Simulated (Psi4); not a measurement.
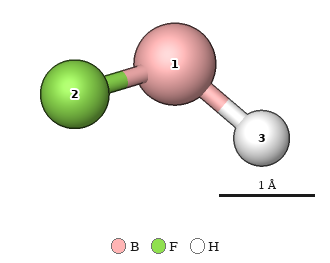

**Figure 1.** The structure as given in the input (ball-and-stick view, seen at a tilt; atoms are numbered from 1 in the order of the input). Bond lengths as drawn: B–F 1.32 Å and B–H 1.20 Å.

BHF: geometry relaxation (part 1 of 3)

The run: geometry relaxation of BHF, multiplicity 2. Method and program: TPSSh/def2-SVP, UKS, dispersion D3(BJ) (Psi4 1.11).

What the program printed
```
Psi4 1.11 release

gradient() will perform analytic gradient computation.

   => Loading Basis Set <=

    Name: DEF2-SVP
    Role: ORBITAL
    Keyword: BASIS

   => TPSSH-D3(BJ): Empirical Dispersion <=

        s6 =       1.000000
        s8 =       2.238200
        a1 =       0.452900
        a2 =       4.655000

         ---------------------------------------------------------
                                   SCF
                              UKS Reference
                        1 Threads,   1525 MiB Core
         ---------------------------------------------------------

  ==> Geometry <==

    Molecular point group: c1
    Full point group: Cs

    Geometry (in Bohr), charge = 0, multiplicity = 2:

       Center              X                  Y                   Z               Mass
    ------------   -----------------  -----------------  -----------------  -----------------
         B            1.080938504294     1.028395236981     0.000000000000    11.009305360000
         F           -0.796045425518    -0.607011865620    -0.000000000000    18.998403162730
         H            3.198183968064     0.208705823122     0.000000000000     1.007825032230

  Running in c1 symmetry.

  Rotational constants: A =     17.89661  B =      1.19125  C =      1.11691 [cm^-1]
  Rotational constants: A = 536526.85698  B =  35712.81244  C =  33484.01734 [MHz]
  Nuclear repulsion =   22.485855620065291

  Charge       = 0
  Multiplicity = 2
  Electrons    = 15
  Nalpha       = 8
  Nbeta        = 7

  ==> Algorithm <==

  SCF Algorithm Type is DF.
  DIIS enabled.
  MOM disabled.
  Fractional occupation disabled.
  Guess Type is SAD.
  Energy threshold   = 1.00e-08
  Density threshold  = 1.00e-08
  Integral threshold = 1.00e-12

  ==> Primary Basis <==

  Basis Set: DEF2-SVP
    Blend: DEF2-SVP
    Number of shells: 15
    Number of basis functions: 33
    Number of Cartesian functions: 35
    Spherical Harmonics?: true
    Max angular momentum: 2

  ==> DFT Potential <==

   => LibXC <=

    Version 7.1.2

   => Composite Functional: TPSSH-D3BJ2B <=

    TPSSh-d3bj2b Hyb-GGA Exchange-Correlation Functional

    Deriv               =              1
    GGA                 =           TRUE
    Meta                =           TRUE

    Exchange Hybrid     =           TRUE
    MP2 Hybrid          =          FALSE

   => Exchange Functionals <=

    0.9000   Tao, Perdew, Staroverov & Scuseria

   => Exact (HF) Exchange <=

    0.1000               HF

   => Correlation Functionals <=

    1.0000   Tao, Perdew, Staroverov & Scuseria

   => LibXC Density Thresholds  <==

    XC_HYB_MGGA_XC_TPSSH:  1.00E-15

   => Molecular Quadrature <=

    Radial Scheme          =       TREUTLER
    Pruning Scheme         =           NONE
    Nuclear Scheme         =       TREUTLER

    Blocking Scheme        =         OCTREE
    BS radius alpha        =              1
    Pruning alpha          =              1
    Radial Points          =             75
    Spherical Points       =            302
    Total Points           =          65817
    Total Blocks           =            550
    Max Points             =            256
    Max Functions          =             33
    Weights Tolerance      =       1.00E-15

   => Loading Basis Set <=

    Name: (DEF2-SVP AUX)
    Role: JKFIT
    Keyword: DF_BASIS_SCF

  ==> Integral Setup <==

  DFHelper Memory: AOs need 0.002 GiB; user supplied 0.969 GiB.
  SCF_SUBTYPE=INCORE selected. In-core MEM_DF algorithm will be used.
  Using in-core AOs.

  ==> MemDFJK: Density-Fitted J/K Matrices <==

    J tasked:                   Yes
    K tasked:                   Yes
    wK tasked:                   No
    Memory [MiB]:               992
    Algorithm:                 Core
    Schwarz Cutoff:           1E-12
    Mask sparsity (%):       0.0000
    Fitting Condition:        1E-10

   => Auxiliary Basis Set <=

  Basis Set: (DEF2-SVP AUX)
    Blend: DEF2-UNIVERSAL-JKFIT
    Number of shells: 56
    Number of basis functions: 170
    Number of Cartesian functions: 202
    Spherical Harmonics?: true
    Max angular momentum: 4

  Cached 100.0% of DFT collocation blocks in 0.148 [GiB].

  Minimum eigenvalue in the overlap matrix is 2.6100337293E-02.
  Reciprocal condition number of the overlap matrix is 7.4474275029E-03.
    Using symmetric orthogonalization.

  ==> Pre-Iterations <==

  SCF Guess: Superposition of Atomic Densities via on-the-fly atomic UHF (no occupation information).

   -------------------------
    Irrep   Nso     Nmo
   -------------------------
     A         33      33
   -------------------------
    Total      33      33
   -------------------------

  ==> Iterations <==

                           Total Energy        Delta E     RMS |[F,P]|

   @DF-UKS iter SAD:  -124.73175110535895   -1.24732e+02   0.00000e+00
   @DF-UKS iter   1:  -125.12925779595196   -3.97507e-01   8.21805e-03 ADIIS/DIIS
   @DF-UKS iter   2:  -125.11194130666478    1.73165e-02   1.14274e-02 ADIIS/DIIS
   @DF-UKS iter   3:  -125.15542545693326   -4.34842e-02   2.10723e-03 ADIIS/DIIS
   @DF-UKS iter   4:  -125.15758857961157   -2.16312e-03   1.66646e-04 ADIIS/DIIS
   @DF-UKS iter   5:  -125.15760598731032   -1.74077e-05   3.55723e-05 DIIS
   @DF-UKS iter   6:  -125.15760714005978   -1.15275e-06   7.75010e-06 DIIS
   @DF-UKS iter   7:  -125.15760722533241   -8.52726e-08   2.34775e-06 DIIS
   @DF-UKS iter   8:  -125.15760723175330   -6.42089e-09   4.30074e-07 DIIS
   @DF-UKS iter   9:  -125.15760723202398   -2.70674e-10   8.62916e-08 DIIS
   @DF-UKS iter  10:  -125.15760723203341   -9.43601e-12   2.03565e-08 DIIS
   @DF-UKS iter  11:  -125.15760723203377   -3.55271e-13   2.91668e-09 DIIS
  Energy and wave function converged.

  ==> Post-Iterations <==

   Electrons on quadrature grid:
      Nalpha   =    7.9999991901 ; deviation = -8.099e-07
      Nbeta    =    6.9999991054 ; deviation = -8.946e-07
      Ntotal   =   14.9999982955 ; deviation = -1.704e-06

   @Spin Contamination Metric:   1.954531709E-03
   @S^2 Expected:                7.500000000E-01
   @S^2 Observed:                7.519545317E-01
   @S   Expected:                5.000000000E-01
   @S   Observed:                5.000000000E-01

    Orbital Energies [Eh]
    ---------------------

    Alpha Occupied:

       1A    -24.642949     2A     -6.791071     3A     -1.193614
       4A     -0.550273     5A     -0.472464     6A     -0.453779
       7A     -0.410970     8A     -0.208558

    Alpha Virtual:

       9A     -0.067883    10A      0.097755    11A      0.167471
      12A      0.204133    13A      0.258064    14A      0.289701
      15A      0.455137    16A      0.637250    17A      0.922424
      18A      0.970457    19A      1.030505    20A      1.075870
      21A      1.257748    22A      1.269039    23A      1.333876
      24A      1.506007    25A      1.551936    26A      1.768070
      27A      1.893817    28A      2.494889    29A      3.038739
      30A      3.061035    31A      3.289623    32A      3.375887
      33A      3.756306

    Beta Occupied:

       1A    -24.640184     2A     -6.778850     3A     -1.188708
       4A     -0.542143     5A     -0.456076     6A     -0.452047
       7A     -0.387764

    Beta Virtual:

       8A     -0.078181     9A     -0.037001    10A      0.110334
      11A      0.189415    12A      0.221894    13A      0.308165
      14A      0.311726    15A      0.478043    16A      0.685497
      17A      0.972736    18A      1.021062    19A      1.061363
      20A      1.086123    21A      1.266323    22A      1.282235
      23A      1.381157    24A      1.516349    25A      1.587827
      26A      1.813276    27A      1.935343    28A      2.554975
      29A      3.044805    30A      3.069822    31A      3.294261
      32A      3.392047    33A      3.765087

    Final Occupation by Irrep:
              A
    DOCC [     7 ]
    SOCC [     1 ]
    NA   [     8 ]
    NB   [     7 ]

  @DF-UKS Final Energy:  -125.15760723203377

   => Energetics <=

    Nuclear Repulsion Energy =             22.4858556200652906
    One-Electron Energy =                -216.9252450689870670
    Two-Electron Energy =                  82.7103025706146582
    DFT Exchange-Correlation Energy =     -13.4278195999021772
    Empirical Dispersion Energy =          -0.0007007538244586
    VV10 Nonlocal Energy =                  0.0000000000000000
    Total Energy =                       -125.1576072320337687

  UHF NO Occupations:
  HONO-2 :    6  A 1.9997347
  HONO-1 :    7  A 1.9993980
  HONO-0 :    8  A 1.0000000
  LUNO+0 :    9  A 0.0006020
  LUNO+1 :   10  A 0.0002653
  LUNO+2 :   11  A 0.0000764
  LUNO+3 :   12  A 0.0000305

Computation Completed

Properties will be evaluated at   0.000000,   0.000000,   0.000000 [a0]

Properties computed using the SCF density matrix

 Multipole Moments:

 ------------------------------------------------------------------------------------
     Multipole            Electronic (a.u.)      Nuclear  (a.u.)        Total (a.u.)
 ------------------------------------------------------------------------------------

 L = 1.  Multiply by 2.5417464519 to convert [e a0] to [Debye]
 Dipole X            :         -1.2730839            1.4384677            0.1653837
 Dipole Y            :          0.0564850           -0.1124248           -0.0559398
 Dipole Z            :          0.0000000            0.0000000            0.0000000
 Magnitude           :                                                    0.1745882

 ------------------------------------------------------------------------------------

	total time  =         15 seconds =       0.25 minutes

         ------------------------------------------------------------
                                   SCF GRAD
         ------------------------------------------------------------

  ==> Geometry <==

    Molecular point group: c1
    Full point group: Cs

    Geometry (in Bohr), charge = 0, multiplicity = 2:

       Center              X                  Y                   Z               Mass
    ------------   -----------------  -----------------  -----------------  -----------------
         B            1.080938504294     1.028395236981     0.000000000000    11.009305360000
         F           -0.796045425518    -0.607011865620    -0.000000000000    18.998403162730
         H            3.198183968064     0.208705823122     0.000000000000     1.007825032230

  Nuclear repulsion =   22.485855620065291

  ==> Basis Set <==

  Basis Set: DEF2-SVP
    Blend: DEF2-SVP
    Number of shells: 15
    Number of basis functions: 33
    Number of Cartesian functions: 35
    Spherical Harmonics?: true
    Max angular momentum: 2

  ==> DFJKGrad: Density-Fitted SCF Gradients <==

    Gradient:                    1
    J tasked:                  Yes
    K tasked:                  Yes
    wK tasked:                  No
    Integrals threads:           1
    Memory [MiB]:             1144
    Schwarz Cutoff:          1E-12
    Fitting Condition:       1E-10

   => Auxiliary Basis Set <=

  Basis Set: (DEF2-SVP AUX)
    Blend: DEF2-UNIVERSAL-JKFIT
    Number of shells: 56
    Number of basis functions: 170
    Number of Cartesian functions: 202
    Spherical Harmonics?: true
    Max angular momentum: 4

   => Molecular Quadrature <=

    Radial Scheme          =       TREUTLER
    Pruning Scheme         =           NONE
    Nuclear Scheme         =       TREUTLER

    Blocking Scheme        =         OCTREE
    BS radius alpha        =              1
    Pruning alpha          =              1
    Radial Points          =             75
    Spherical Points       =            302
    Total Points           =          65817
    Total Blocks           =            550
    Max Points             =            256
    Max Functions          =             33
    Weights Tolerance      =       1.00E-15

  -Total Gradient:
     Atom            X                  Y                   Z
    ------   -----------------  -----------------  -----------------
       1        0.009330614079     0.007931976113     0.000000000000
       2       -0.001055030385    -0.006341399941    -0.000000000000
       3       -0.008329408116    -0.001615032590    -0.000000000000

	total time  =          1 seconds =       0.02 minutes

    			-----------------------------------------

    			 OPTKING 3.0: for geometry optimizations

    			        with contributions from

    			-----------------------------------------

	                            ===> Fragment 1 <==

	 Z (Atomic Numbers)          Masses                          Geom
	       5.000000            11.009305          1.08093850  1.02839524  0.00000000
	       9.000000            18.998403         -0.79604543 -0.60701187 -0.00000000
	       1.000000             1.007825          3.19818397  0.20870582  0.00000000

	 - Coordinate -           - BOHR/RAD -       - ANG/DEG -
	 R(1,2)           =         2.489503           1.317388
	 R(1,3)           =         2.270379           1.201433
	 B(2,1,3)         =         2.055486         117.770658

	        --- Internal Coordinate Step in ANG or DEG, aJ/ANG or AJ/DEG ---
	-------------------------------------------------------------------------------
	           Coordinate      Previous         Force          Change          New
	           ----------      --------        ------          ------        ------
	               R(1,2)       1.31739       -0.04073       -0.00417       1.31321
	               R(1,3)       1.20143        0.05909        0.01540       1.21683
	             B(2,1,3)     117.77066        0.00078        3.63373     121.40439
	-------------------------------------------------------------------------------

	                                 ==> Convergence Check <==

	Measures of convergence in internal coordinates in au.

	Criteria marked as inactive (o), active & met (*), and active & unmet ( ).

	----------------------------------------------------------------------------------------------~
	   Step    Total Energy     Delta E     Max Force     RMS Force      Max Disp      RMS Disp   ~
	----------------------------------------------------------------------------------------------~
	  Convergence Criteria     1.00e-06 *    3.00e-04 *             o    1.20e-03 *             o~
	----------------------------------------------------------------------------------------------~
	     1    -125.15760723   -1.25e+02      1.02e-02      7.75e-03 o    6.34e-02      4.05e-02 o  ~
	----------------------------------------------------------------------------------------------

Next Geometry in Ang
	Fragment 1 (Ang)

	    B   0.5686553874   0.5222485938   0.0000000000
	    F  -0.4442231560  -0.3135790851  -0.0000000000
	    H   1.7187327647   0.1247593337   0.0000000000

    Structure for next step:
    Molecular point group: c1
    Full point group: Cs

    Geometry (in Bohr), charge = 0, multiplicity = 2:

    B            1.101828659557     0.991913421868     0.000000000000
    F           -0.812234385857    -0.587571979231    -0.000000000000
    H            3.275159925707     0.240767582438     0.000000000000

gradient() will perform analytic gradient computation.

  ==> Geometry <==

    Molecular point group: c1
    Full point group: Cs

    Geometry (in Bohr), charge = 0, multiplicity = 2:

       Center              X                  Y                   Z               Mass
    ------------   -----------------  -----------------  -----------------  -----------------
         B            1.101828659557     0.991913421868     0.000000000000    11.009305360000
         F           -0.812234385857    -0.587571979231    -0.000000000000    18.998403162730
         H            3.275159925707     0.240767582438     0.000000000000     1.007825032230

  Running in c1 symmetry.

  Rotational constants: A =     19.04231  B =      1.18043  C =      1.11153 [cm^-1]
  Rotational constants: A = 570874.13772  B =  35388.49455  C =  33322.81298 [MHz]
  Nuclear repulsion =   22.465786360569101

  Charge       = 0
  Multiplicity = 2
  Electrons    = 15
  Nalpha       = 8
  Nbeta        = 7

  ==> Algorithm <==

  SCF Algorithm Type is DF.
  DIIS enabled.
  MOM disabled.
  Fractional occupation disabled.
  Guess Type is READ.
  Energy threshold   = 1.00e-08
  Density threshold  = 1.00e-08
  Integral threshold = 1.00e-12

   => Molecular Quadrature <=
```

Run time: the Psi4 run behind this (3 atoms in its input) needed 51 s on one thread of Intel Xeon at 2.5 GHz (Skylake/Cascade Lake). The command was `psi4 input.in input.out -n 1`. The host was shared with other jobs.
